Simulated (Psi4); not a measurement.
## Run report: AlH, single-point calculation

AlH, computed with CCSD(T)/aug-pcseg-1, RHF, sfX2C (Psi4 1.11).

The geometry comes from this level: GFN2-xTB.

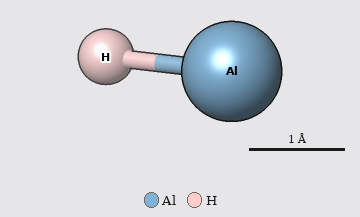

*The structure (ball-and-stick view, seen at a tilt). Sticks mark near contacts.*

Bond lengths as drawn: Al–H 1.61 Å.

## The input (alh.dat)
```
memory 1600 mb

molecule system {
  0 1
  Al     0.00000000     0.00000000     0.00000000
  H      0.00000000     0.00000000     3.04901641
  units bohr
  symmetry c1
}

set reference rhf
set scf_type df
set cc_type df
set cachelevel 0
set relativistic x2c

result, w = energy('ccsd(t)/aug-pcseg-1', return_wfn=True)
```

Launched with:
```bash
psi4 -n 1 alh.dat alh.out
```

## Log
```
Psi4 1.11 release

Relativistic analytic gradients are not implemented yet, re-routing to finite differences.
    For method 'CCSD(T)', SCF Algorithm Type (re)set to DISK_DF.

   => Loading Basis Set <=

    Name: AUG-PCSEG-1
    Role: ORBITAL
    Keyword: BASIS

         ---------------------------------------------------------
                                   SCF
                              RHF Reference
                        1 Threads,   1525 MiB Core
         ---------------------------------------------------------

  ==> Geometry <==

    Molecular point group: c1
    Full point group: C_inf_v

    Geometry (in Bohr), charge = 0, multiplicity = 1:

       Center              X                  Y                   Z               Mass
    ------------   -----------------  -----------------  -----------------  -----------------
         AL           0.000000000000     0.000000000000    -0.109787243102    26.981538530000
         H            0.000000000000     0.000000000000     2.939229166898     1.007825032230

  Running in c1 symmetry.

  Rotational constants: A = ************  B =      6.66524  C =      6.66524 [cm^-1]
  Rotational constants: A = ************  B = 199818.90848  C = 199818.90848 [MHz]
  Nuclear repulsion =    4.263670066636342

  Charge       = 0
  Multiplicity = 1
  Electrons    = 14
  Nalpha       = 7
  Nbeta        = 7

  ==> Algorithm <==

  SCF Algorithm Type is DISK_DF.
  DIIS enabled.
  MOM disabled.
  Fractional occupation disabled.
  Guess Type is SAD.
  Energy threshold   = 1.00e-08
  Density threshold  = 1.00e-08
  Integral threshold = 1.00e-12

  ==> Primary Basis <==

  Basis Set: AUG-PCSEG-1
    Blend: AUG-PCSEG-1
    Number of shells: 16
    Number of basis functions: 36
    Number of Cartesian functions: 38
    Spherical Harmonics?: true
    Max angular momentum: 2

   => Loading Basis Set <=

    Name: (AUG-PCSEG-1 AUX)
    Role: JKFIT
    Keyword: DF_BASIS_SCF

   => Loading Basis Set <=

    Name: (AUG-PCSEG-1 AUX)
    Role: DECON
    Keyword: BASIS_RELATIVISTIC

  ==> Integral Setup <==

  ==> DiskDFJK: Density-Fitted J/K Matrices <==

    J tasked:                  Yes
    K tasked:                  Yes
    wK tasked:                  No
    Integrals threads:           1
    Memory [MiB]:             1144
    Algorithm:                Core
    Integral Cache:           SAVE
    Schwarz Cutoff:          1E-12
    Fitting Condition:       1E-10

   => Auxiliary Basis Set <=

  Basis Set: (AUG-PCSEG-1 AUX)
    Blend: DEF2-UNIVERSAL-JKFIT
    Number of shells: 44
    Number of basis functions: 146
    Number of Cartesian functions: 175
    Spherical Harmonics?: true
    Max angular momentum: 4

 OEINTS: Using relativistic (X2C) overlap, kinetic, and potential integrals.
         ------------------------------------------------------------
         Spin-Free X2C Integrals at the One-Electron Level (SFX2C-1e)
         ------------------------------------------------------------

  ==> X2C Options <==

    Computational Basis: AUG-PCSEG-1
    X2C Basis: (AUG-PCSEG-1 AUX)
    The X2C Hamiltonian will be computed in the X2C Basis

    Comparing only 36 out of 64 elements of H_Dirac

    The 1-norm of |H_X2C - H_Dirac| is: 42.247567991657

    WARNING: The X2C and Dirac Hamiltonians have substatially different eigenvalues!
             This is probably caused by the recontraction of the basis set.

  Minimum eigenvalue in the overlap matrix is 2.3608091091E-03.
  Reciprocal condition number of the overlap matrix is 5.5026107692E-04.
    Using symmetric orthogonalization.

  ==> Pre-Iterations <==

  SCF Guess: Superposition of Atomic Densities via on-the-fly atomic UHF (no occupation information).

   -------------------------
    Irrep   Nso     Nmo
   -------------------------
     A         36      36
   -------------------------
    Total      36      36
   -------------------------

  ==> Iterations <==

                           Total Energy        Delta E     RMS |[F,P]|

   @DF-RHF iter SAD:  -242.29183121263742   -2.42292e+02   0.00000e+00
   @DF-RHF iter   1:  -242.82866373993511   -5.36833e-01   1.49658e-03 DIIS/ADIIS
   @DF-RHF iter   2:  -242.83157070265293   -2.90696e-03   3.02145e-04 DIIS/ADIIS
   @DF-RHF iter   3:  -242.83179690620852   -2.26204e-04   6.04791e-05 DIIS
   @DF-RHF iter   4:  -242.83181108722306   -1.41810e-05   9.47209e-06 DIIS
   @DF-RHF iter   5:  -242.83181150832289   -4.21100e-07   1.51199e-06 DIIS
   @DF-RHF iter   6:  -242.83181151899200   -1.06691e-08   1.88474e-07 DIIS
   @DF-RHF iter   7:  -242.83181151912297   -1.30967e-10   2.83660e-08 DIIS
   @DF-RHF iter   8:  -242.83181151912635   -3.38218e-12   4.15851e-09 DIIS
  Energy and wave function converged.

  ==> Post-Iterations <==

    Orbital Energies [Eh]
    ---------------------

    Doubly Occupied:

       1A    -58.601710     2A     -4.916805     3A     -3.215931
       4A     -3.215931     5A     -3.214199     6A     -0.503633
       7A     -0.286624

    Virtual:

       8A      0.012674     9A      0.012674    10A      0.029173
      11A      0.044038    12A      0.058759    13A      0.058759
      14A      0.092993    15A      0.123797    16A      0.123797
      17A      0.124074    18A      0.125387    19A      0.125387
      20A      0.226234    21A      0.268090    22A      0.268090
      23A      0.272809    24A      0.337189    25A      0.337189
      26A      0.344385    27A      0.498772    28A      0.814849
      29A      0.814849    30A      0.850751    31A      0.850751
      32A      0.869802    33A      1.125305    34A      2.291543
      35A      2.291543    36A      2.715244

    Final Occupation by Irrep:
              A
    DOCC [     7 ]
    NA   [     7 ]
    NB   [     7 ]

  @DF-RHF Final Energy:  -242.83181151912635

   => Energetics <=

    Nuclear Repulsion Energy =              4.2636700666363421
    One-Electron Energy =                -346.2812968130100444
    Two-Electron Energy =                  99.1858152272473603
    Total Energy =                       -242.8318115191263473

Computation Completed

Properties will be evaluated at   0.000000,   0.000000,   0.000000 [a0]

Properties computed using the SCF density matrix

 Multipole Moments:

 ------------------------------------------------------------------------------------
     Multipole            Electronic (a.u.)      Nuclear  (a.u.)        Total (a.u.)
 ------------------------------------------------------------------------------------

 L = 1.  Multiply by 2.5417464519 to convert [e a0] to [Debye]
 Dipole X            :         -0.0000000            0.0000000           -0.0000000
 Dipole Y            :         -0.0000000            0.0000000           -0.0000000
 Dipole Z            :         -1.3795656            1.5119950            0.1324294
 Magnitude           :                                                    0.1324294

 ------------------------------------------------------------------------------------

	total time  =          1 seconds =       0.02 minutes
  Constructing Basis Sets for FNOCC...

   => Loading Basis Set <=

    Name: (AUG-PCSEG-1 AUX)
    Role: JKFIT
    Keyword: DF_BASIS_SCF

   => Loading Basis Set <=

    Name: (AUG-PCSEG-1 AUX)
    Role: RIFIT
    Keyword: DF_BASIS_CC

   => Loading Basis Set <=

    Name: (AUG-PCSEG-1 AUX)
    Role: DECON
    Keyword: BASIS_RELATIVISTIC

        *******************************************************
        *                                                     *
        *                       DF-CCSD                       *
        *                 Density-fitted CCSD                 *
        *                                                     *
        *                                                     *
        *******************************************************

  ==> 3-index integrals <==

 => Primary Basis Set <=

  Basis Set: AUG-PCSEG-1
    Blend: AUG-PCSEG-1
    Number of shells: 16
    Number of basis functions: 36
    Number of Cartesian functions: 38
    Spherical Harmonics?: true
    Max angular momentum: 2

 => Auxiliary Basis Set <=

  Basis Set: (AUG-PCSEG-1 AUX)
    Blend: DEF2-SVPD-RI
    Number of shells: 33
    Number of basis functions: 101
    Number of Cartesian functions: 118
    Spherical Harmonics?: true
    Max angular momentum: 3

  DFTensor Memory: Qso construction needs 0.002 GiB; user supplied 1.416 GiB.
    Number of auxiliary functions:         101

  ==> Memory <==

        Total memory available:              1.490 [GiB]
        CCSD memory requirements:            0.004 [GiB]
            3-index integrals:               0.001 [GiB]
            CCSD intermediates:              0.002 [GiB]
        (T) algorithm:                       0.001 [GiB] (low-memory)

  ==> Input parameters <==

        Freeze core orbitals?                  no
        Use frozen natural orbitals?           no
        r_convergence:                  1.000e-07
        e_convergence:                  1.000e-06
        Number of DIIS vectors:                 8
        Number of frozen core orbitals:         0
        Number of active occupied orbitals:     7
        Number of active virtual orbitals:     29
        Number of frozen virtual orbitals:      0

  Begin singles and doubles coupled cluster iterations

   Iter  DIIS          Energy       d(Energy)          |d(T)|     time
      0   0 1   -0.0570273923   -0.0570273923    0.1820976744        0
      1   1 1   -0.0696616987   -0.0126343064    0.0626987296        0
      2   2 1   -0.0739265938   -0.0042648951    0.0290356913        0
      3   3 1   -0.0770546064   -0.0031280125    0.0150361411        0
      4   4 1   -0.0770849513   -0.0000303449    0.0013405182        0
      5   5 1   -0.0770774950    0.0000074562    0.0004517639        0
      6   6 1   -0.0770743092    0.0000031858    0.0001655844        0
      7   7 1   -0.0770756415   -0.0000013323    0.0000575373        0
      8   8 1   -0.0770756129    0.0000000286    0.0000160471        0
      9   8 2   -0.0770754190    0.0000001939    0.0000033204        0
     10   8 3   -0.0770754322   -0.0000000132    0.0000009772        0
     11   8 4   -0.0770754217    0.0000000106    0.0000003034        0
     12   8 5   -0.0770754256   -0.0000000040    0.0000000836        0

  CCSD iterations converged!

        T1 diagnostic:                        0.008403537455
        D1 diagnostic:                        0.030185780797

        OS MP2 correlation energy:           -0.052033560756
        SS MP2 correlation energy:           -0.004993831574
        MP2 correlation energy:              -0.057027392329
      * MP2 total energy:                  -242.888838911456

        OS CCSD correlation energy:          -0.071804523337
        SS CCSD correlation energy:          -0.005270902310
        CCSD correlation energy:             -0.077075425648
      * CCSD total energy:                 -242.908886944774

  Total time for CCSD iterations:       0.14 s (user)
                                        0.07 s (system)
                                           0 s (total)

  Time per iteration:                   0.01 s (user)
                                        0.01 s (system)
                                        0.00 s (total)

	total time  =          0 seconds =       0.00 minutes

        *******************************************************
        *                                                     *
        *                      CCSD(T)                        *
        *                                                     *
        *******************************************************

        Using low-memory algorithm.

        num_threads:                      1
        available memory:        1525.88 mb
        memory requirements:        0.72 mb

        Number of abc combinations: 4495

        Computing (T) correction...

        % complete  total time
              10.0         0 s
              20.0         0 s
              30.0         0 s
              40.0         0 s
              50.0         0 s
              60.0         0 s
              70.0         0 s
              80.0         0 s
              90.0         0 s

        (T) energy                            -0.001227817345

        CCSD(T) correlation energy            -0.078303242993
      * CCSD(T) total energy                -242.910114762120

	total time  =          0 seconds =       0.00 minutes

	total time  =          0 seconds =       0.00 minutes

    Psi4 run time: 0:00:01.38
```

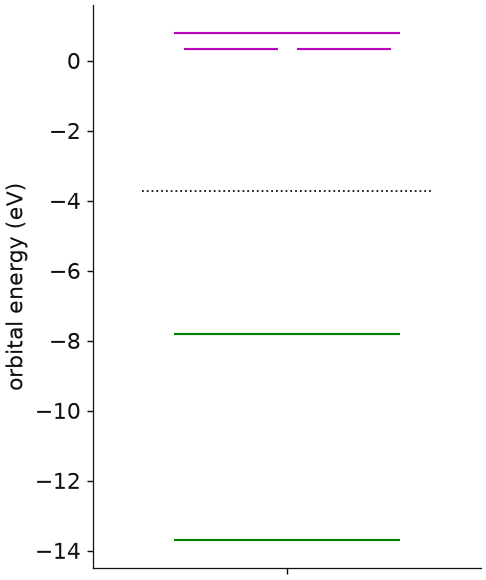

*Orbital energies near the frontier (SCF reference); the dotted line parts filled from empty levels, and levels within 0.02 eV of each other stand side by side.*

Highest filled −7.80 eV, lowest empty 0.34 eV, 8.14 eV apart.

## Key numbers

| quantity | value |
| --- | --- |
| outcome | converged |
| total energy | −242.910115 hartree |
| SCF energy | −242.831812 hartree |
| MP2 energy | −242.888839 hartree |
| CCSD energy | −242.908887 hartree |
| correlation energy | −0.078303 hartree |
| (T) correction | −0.001228 hartree |
| basis functions | 36 |
| T1 diagnostic | 0.008 |
| HOMO of the SCF reference | −7.80 eV |
| LUMO of the SCF reference | 0.34 eV |
| hardware | 1 thread of Intel Xeon @ 2.50GHz (Skylake/Cascade Lake), 16 GiB of memory available, shared host |
| wall time | 2.5 s |
| peak memory | 0.2 GiB |

Settings noted for this run: cachelevel set to 0.
